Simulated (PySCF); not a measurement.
Excited-state calculation of C$_{3}$H$_{3}$NSi

- system: C$_{3}$H$_{3}$NSi, SMILES C#C[SiH2]C#N
- method: TDDFT PBE0/def2-SVPD, vertical, gas phase, core orbitals frozen in the response (PySCF 2.14.0)

The geometry comes from this level: GFN2-xTB, MD frame at 250 fs, 400 K. It belongs to a series of runs on one base structure; here: MD frame at 250 fs, 400 K.

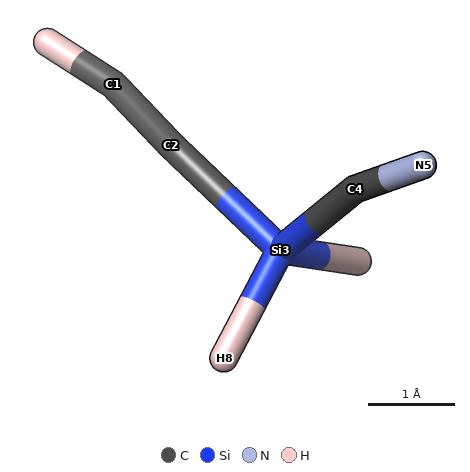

The input geometry (stick view, seen at a tilt; atoms are numbered from 1 in the order of the input). Bond lengths as drawn: C–C 1.20 Å, C–H 1.04 Å, C–N 1.14 Å, C–Si 1.82 to 1.83 Å and H–Si 1.48 to 1.50 Å.

The input
```
{"job": {"kind": "uv", "xc": "PBE0", "basis": "def2-SVPD", "nstates": 5, "ntriplets": 0}, "charge": 0, "multiplicity": 1}
C      2.131300     0.274500    -0.613100
C      0.982200    -0.077100    -0.589200
Si    -0.511600    -0.999500    -0.100600
C     -1.833700     0.244900     0.095400
N     -2.764300     0.816100     0.433700
H      3.107700     0.517500    -0.865600
H     -0.172300    -1.673000     1.191600
H     -0.864300    -1.944100    -1.177900
```

The first line tells a small driver script what to run in PySCF; the rest is the geometry in Å.

Command:
```bash
OMP_NUM_THREADS=1 python <driver script> task.json out
```

The program's output
```
coarse grid: 7808 points
cycle   1  E = -459.6242536486  dE =  4.865e-01  |g| = 4.217e-01  |ddm| = 5.261e+00
cycle   2  E = -459.5415885876  dE =  8.267e-02  |g| = 7.321e-01  |ddm| = 1.646e+00
cycle   3  E = -459.6657577466  dE = -1.242e-01  |g| = 1.806e-01  |ddm| = 8.462e-01
cycle   4  E = -459.6729163164  dE = -7.159e-03  |g| = 4.039e-02  |ddm| = 2.210e-01
cycle   5  E = -459.6731001715  dE = -1.839e-04  |g| = 2.956e-02  |ddm| = 7.038e-02
cycle   6  E = -459.6733274166  dE = -2.272e-04  |g| = 2.843e-03  |ddm| = 3.855e-02
cycle   7  E = -459.6733298346  dE = -2.418e-06  |g| = 5.228e-04  |ddm| = 6.936e-03
final grid: 72664 points
cycle   8  E = -459.7334211729  dE = -1.154e-05  |g| = 3.279e-03  |ddm| = 6.119e-02
cycle   9  E = -459.7334202685  dE =  9.044e-07  |g| = 3.932e-03  |ddm| = 1.177e-02
cycle  10  E = -459.7334238286  dE = -3.560e-06  |g| = 1.573e-03  |ddm| = 6.160e-03
cycle  11  E = -459.7334243893  dE = -5.607e-07  |g| = 1.216e-04  |ddm| = 1.410e-03
cycle  12  E = -459.7334243909  dE = -1.642e-09  |g| = 9.068e-05  |ddm| = 3.078e-04
cycle  13  E = -459.7334243928  dE = -1.904e-09  |g| = 2.959e-05  |ddm| = 1.221e-04
cycle  14  E = -459.7334243931  dE = -2.387e-10  |g| = 4.181e-06  |ddm| = 5.825e-05
```

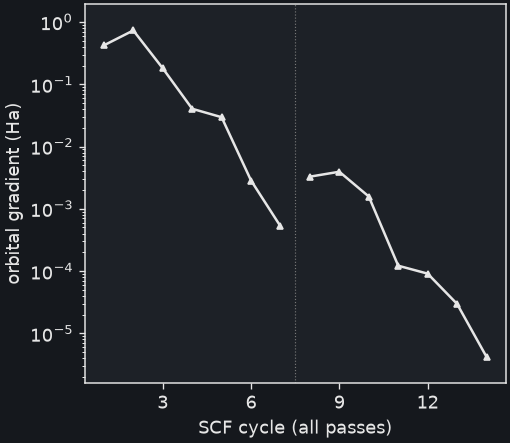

Convergence of the self-consistent field: orbital gradient against the SCF cycle. The dotted line marks the change from a coarse to the final integration grid. The first 7 cycles use a coarse grid, the final grid takes over at cycle 8, and the field converges after 14 cycles in all.

```
converged SCF energy = -459.7334243931

Static polarisability (au): isotropic 61.004, principal 46.836 55.077 81.098

Singlet excitations
state   eV       nm        f      main configurations
  1   6.0026    206.6   0.00032   H-1->L 0.52, H->L+2 0.20, H-1->L+3 0.09
  2   6.2612    198.0   0.00621   H->L 0.45, H-1->L+2 0.28, H->L+1 0.10
  3   6.3034    196.7   0.00142   H->L+2 0.51, H-1->L 0.21, H->L+1 0.13
  4   6.7836    182.8   0.00149   H->L+1 0.44, H->L 0.19, H->L+2 0.17
  5   6.8741    180.4   0.00386   H-1->L+1 0.56, H-1->L+2 0.16, H-1->L 0.15
```

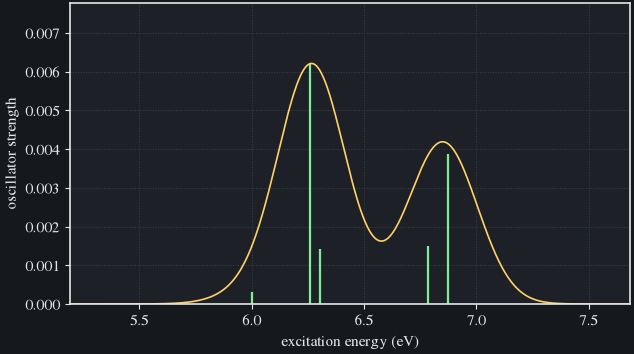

Computed excitations as sticks (degenerate states added up, dark ones marked on the axis), with a Gaussian envelope of 0.35 eV full width at half maximum, scaled to the tallest. Of the 5 states the lowest lies at 6.00 eV (f = 0.000); the strongest line is at 6.26 eV, or 198 nm (f = 0.006).

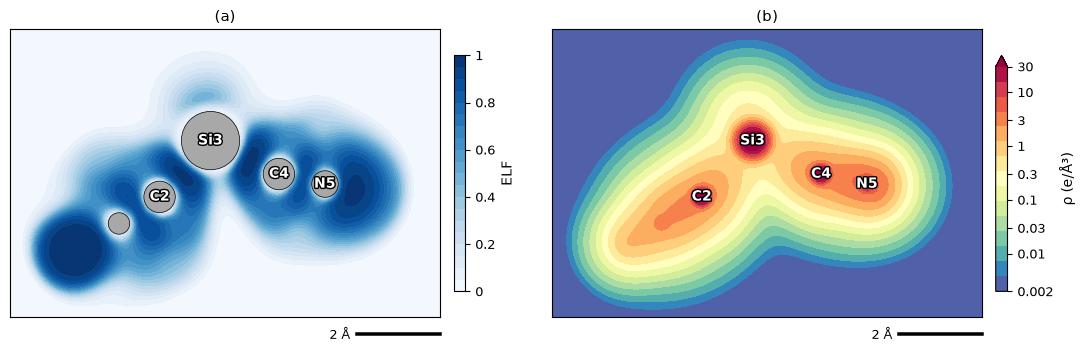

(a) electron localisation function; (b) total electron density on the plane of atoms C2, Si3 and C4. Grey discs, where drawn, cover atomic cores. Atoms in the plane: C, Si and N.

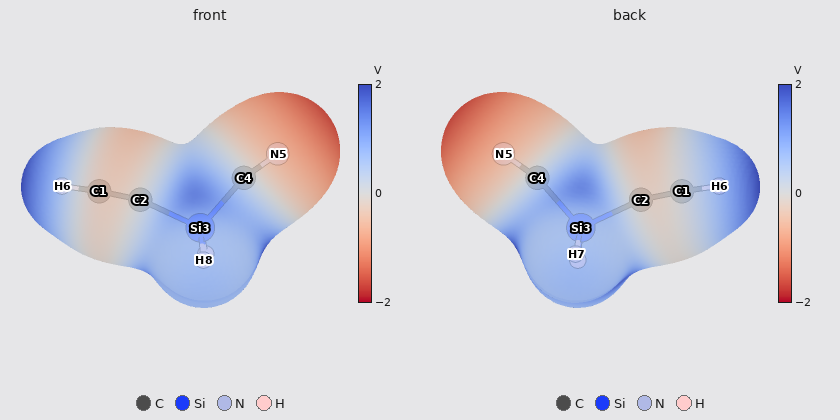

The electrostatic potential painted on the density surface at 0.002 e/bohr³, seen face on and from behind; the colour scale runs from red (negative) to blue (positive).

Results in brief

| quantity | value |
| --- | --- |
| outcome | converged |
| total energy | −459.733424 hartree |
| HOMO | −8.84 eV |
| LUMO | −1.11 eV |
| dipole moment | 3.73 D |
| mean polarisability | 61.00 a.u. |
| lowest excitation | 6.00 eV |
| hardware | 1 CPU thread, shared host |
| wall time | 27 s |
| peak memory | 0.55 GiB |

Hardware used: one thread of Intel Xeon at 2.5 GHz. The machine was shared with other jobs.
